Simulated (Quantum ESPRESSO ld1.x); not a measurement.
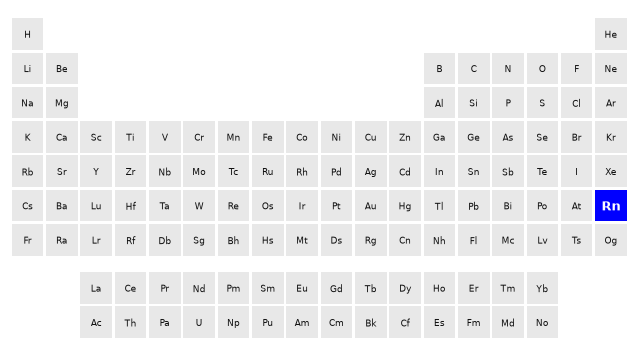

Fig. 1: The place of radon in the periodic table.

# Atomic calculation, with input and output: Rn²⁺

- system: Rn²⁺, configuration typed as [Hg] 6p4.
- method: radial all-electron Kohn-Sham run of Quantum ESPRESSO ld1.x with rel=2, dft='PBESOL' as typed

### Input file
```
 &input
    zed=86.0,
    iswitch=1,
    rel=2,
    dft='PBESOL',
    config='[Hg] 6p4',
    lsmall=.true.,
    tr2=1e-25,
    prefix='ld1',
    max_out_wfc=37,
    file_charge='ld1.rho',
 /
```

Hardware: 1 CPU thread, shared host.

Launched with:
```bash
OMP_NUM_THREADS=1 ld1.x < ld1.in > ld1.out
```

### The program's output
```
     Program LD1 v.7.5 starts

     Message from routine scf:
     warning: convergence not achieved
     --------------------------- All-electron run ----------------------------

     dirac relativistic calculation

     atomic number is 86.00
     dft =PBESOL   lsd =0 sic =0 latt =0  beta=0.20 tr2=1.0E-25
     Exchange-correlation= PBESOL
                           (   1   4  10   8   0   0   0)
     mesh =2133 r(mesh) =  99.64887 a.u. xmin = -8.00 dx = 0.00800
     1 Ry =  13.60569312 eV, c = 137.03599908

     n l j   nl                  e(Ry)          e(Ha)          e(eV)
     Spin orbit split results
     1 0 0.5 1S 1( 2.00)     -7235.3744     -3617.6872    -98442.2842
     2 0 0.5 2S 1( 2.00)     -1317.3954      -658.6977    -17924.0771
     2 1 0.5 2P 1( 2.00)     -1267.3215      -633.6607    -17242.7873
     2 1 1.5 2P 1( 4.00)     -1065.1800      -532.5900    -14492.5129
     3 0 0.5 3S 1( 2.00)      -324.0855      -162.0428     -4409.4084
     3 1 0.5 3P 1( 2.00)      -301.4328      -150.7164     -4101.2020
     3 1 1.5 3P 1( 4.00)      -255.7153      -127.8577     -3479.1840
     4 0 0.5 4S 1( 2.00)       -78.3023       -39.1512     -1065.3572
     4 1 0.5 4P 1( 2.00)       -68.3339       -34.1670      -929.7303
     4 1 1.5 4P 1( 4.00)       -56.8349       -28.4174      -773.2779
     3 2 1.5 3D 1( 4.00)      -219.0503      -109.5251     -2980.3305
     3 2 2.5 3D 1( 6.00)      -209.4803      -104.7402     -2850.1252
     5 0 0.5 5S 1( 2.00)       -16.1795        -8.0897      -220.1327
     5 1 0.5 5P 1( 2.00)       -12.5673        -6.2837      -170.9874
     5 1 1.5 5P 1( 4.00)       -10.1558        -5.0779      -138.1768
     4 2 1.5 4D 1( 4.00)       -40.7360       -20.3680      -554.2417
     4 2 2.5 4D 1( 6.00)       -38.5945       -19.2973      -525.1053
     6 0 0.5 6S 1( 2.00)        -2.9458        -1.4729       -40.0799
     5 2 1.5 5D 1( 4.00)        -4.9891        -2.4945       -67.8797
     5 2 2.5 5D 1( 6.00)        -4.6623        -2.3312       -63.4341
     4 3 2.5 4F 1( 6.00)       -17.5726        -8.7863      -239.0876
     4 3 3.5 4F 1( 8.00)       -17.0550        -8.5275      -232.0456
     6 1 0.5 6P 1( 2.00)        -2.0510        -1.0255       -27.9056
     6 1 1.5 6P 1( 2.00)        -1.7292        -0.8646       -23.5276
     Averaged results
     1 0     1S 1( 2.00)     -7235.3744     -3617.6872    -98442.2842
     2 0     2S 1( 2.00)     -1317.3954      -658.6977    -17924.0771
     2 1     2P 1( 6.00)     -1132.5605      -566.2803    -15409.2710
     3 0     3S 1( 2.00)      -324.0855      -162.0428     -4409.4084
     3 1     3P 1( 6.00)      -270.9545      -135.4772     -3686.5234
     4 0     4S 1( 2.00)       -78.3023       -39.1512     -1065.3572
     4 1     4P 1( 6.00)       -60.6679       -30.3339      -825.4287
     3 2     3D 1(10.00)      -213.3083      -106.6542     -2902.2073
     5 0     5S 1( 2.00)       -16.1795        -8.0897      -220.1327
     5 1     5P 1( 6.00)       -10.9597        -5.4798      -149.1137
     4 2     4D 1(10.00)       -39.4511       -19.7256      -536.7599
     6 0     6S 1( 2.00)        -2.9458        -1.4729       -40.0799
     5 2     5D 1(10.00)        -4.7930        -2.3965       -65.2124
     4 3     4F 1(14.00)       -17.2769        -8.6384      -235.0636
     6 1     6P 1( 4.00)        -1.8365        -0.9183       -24.9869

     final scf error:  3.0E-18 reached in 201 iterations

     Etot =  -47228.304370 Ry,  -23614.152185 Ha, -642573.815974 eV

     Ekin =   56060.758674 Ry,   28030.379337 Ha,  762745.478755 eV
     Encl = -120322.904705 Ry,  -60161.452352 Ha,-1637076.517080 eV
     Eh   =   17869.121013 Ry,    8934.560506 Ha,  243121.776876 eV
     Exc  =    -835.279351 Ry,    -417.639676 Ha,  -11364.554525 eV

     normalization and overlap integrals

     s(1S/1S) =  1.000000  <r> =   0.0150  <r2> =    0.0003  r(max) =   0.0091
     s(1S/2S) = -0.000000
     s(1S/3S) = -0.000000
     s(1S/4S) =  0.000000
     s(1S/5S) =  0.000000
     s(1S/6S) =  0.000000
     s(2S/2S) =  1.000000  <r> =   0.0625  <r2> =    0.0047  r(max) =   0.0536
     s(2S/3S) =  0.000000
     s(2S/4S) =  0.000000
     s(2S/5S) =  0.000000
     s(2S/6S) =  0.000000
     s(2P/2P) =  1.000000  <r> =   0.0510  <r2> =    0.0033  r(max) =   0.0395
     s(2P/3P) =  0.000000
     s(2P/4P) =  0.000000
     s(2P/5P) =  0.000000
     s(2P/6P) =  0.000000
     s(2P/2P) =  1.000000  <r> =   0.0605  <r2> =    0.0045  r(max) =   0.0472
     s(2P/3P) =  0.000000
     s(2P/4P) =  0.000000
     s(2P/5P) =  0.000000
     s(2P/6P) =  0.000000
     s(3S/3S) =  1.000000  <r> =   0.1625  <r2> =    0.0304  r(max) =   0.1504
     s(3S/4S) =  0.000000
     s(3S/5S) =  0.000000
     s(3S/6S) =  0.000000
     s(3P/3P) =  1.000000  <r> =   0.1533  <r2> =    0.0275  r(max) =   0.1400
     s(3P/4P) =  0.000000
     s(3P/5P) =  0.000000
     s(3P/6P) =  0.000000
     s(3P/3P) =  1.000000  <r> =   0.1704  <r2> =    0.0337  r(max) =   0.1566
     s(3P/4P) =  0.000000
     s(3P/5P) =  0.000000
     s(3P/6P) =  0.000000
     s(4S/4S) =  1.000000  <r> =   0.3565  <r2> =    0.1436  r(max) =   0.3374
     s(4S/5S) =  0.000000
     s(4S/6S) =  0.000000
     s(4P/4P) =  1.000000  <r> =   0.3563  <r2> =    0.1446  r(max) =   0.3348
     s(4P/5P) =  0.000000
     s(4P/6P) =  0.000000
     s(4P/4P) =  1.000000  <r> =   0.3917  <r2> =    0.1743  r(max) =   0.3685
     s(4P/5P) =  0.000000
     s(4P/6P) =  0.000000
     s(3D/3D) =  1.000000  <r> =   0.1475  <r2> =    0.0255  r(max) =   0.1212
     s(3D/4D) =  0.000000
     s(3D/5D) =  0.000000
     s(3D/3D) =  1.000000  <r> =   0.1527  <r2> =    0.0272  r(max) =   0.1261
     s(3D/4D) =  0.000000
     s(3D/5D) = -0.000000
     s(5S/5S) =  1.000000  <r> =   0.7692  <r2> =    0.6622  r(max) =   0.7216
     s(5S/6S) =  0.000000
     s(5P/5P) =  1.000000  <r> =   0.8111  <r2> =    0.7400  r(max) =   0.7510
     s(5P/6P) =  0.000000
     s(5P/5P) =  1.000000  <r> =   0.8954  <r2> =    0.9017  r(max) =   0.8201
     s(5P/6P) =  0.000000
     s(4D/4D) =  1.000000  <r> =   0.3925  <r2> =    0.1778  r(max) =   0.3569
     s(4D/5D) =  0.000000
     s(4D/4D) =  1.000000  <r> =   0.4035  <r2> =    0.1876  r(max) =   0.3656
     s(4D/5D) = -0.000000
     s(6S/6S) =  1.000000  <r> =   1.8116  <r2> =    3.6709  r(max) =   1.6317
     s(5D/5D) =  1.000000  <r> =   1.0554  <r2> =    1.2739  r(max) =   0.9173
     s(5D/5D) =  1.000000  <r> =   1.0897  <r2> =    1.3587  r(max) =   0.9471
     s(4F/4F) =  1.000000  <r> =   0.4044  <r2> =    0.1937  r(max) =   0.3191
     s(4F/4F) =  1.000000  <r> =   0.4102  <r2> =    0.1992  r(max) =   0.3242
     s(6P/6P) =  1.000000  <r> =   2.0792  <r2> =    4.8608  r(max) =   1.8398
     s(6P/6P) =  1.000000  <r> =   2.3215  <r2> =    6.0538  r(max) =   2.0414

     ------------------------ End of All-electron run ------------------------
```

### Outcome

- outcome: not converged
- total energy: −23614.1522 hartree
- kinetic energy: 28030.3793 hartree
- electron–nucleus energy: −60161.4524 hartree
- Hartree energy: 8934.5605 hartree
- exchange–correlation energy: −417.639676 hartree
- SCF iterations: 201
- wall time: 1.6 s

### Diagnosis

One thing in this input was made wrong on purpose: threshold too tight. The run did not meet its convergence test in 201 iterations, so its last values are not results.

The version of Quantum ESPRESSO was 7.5.
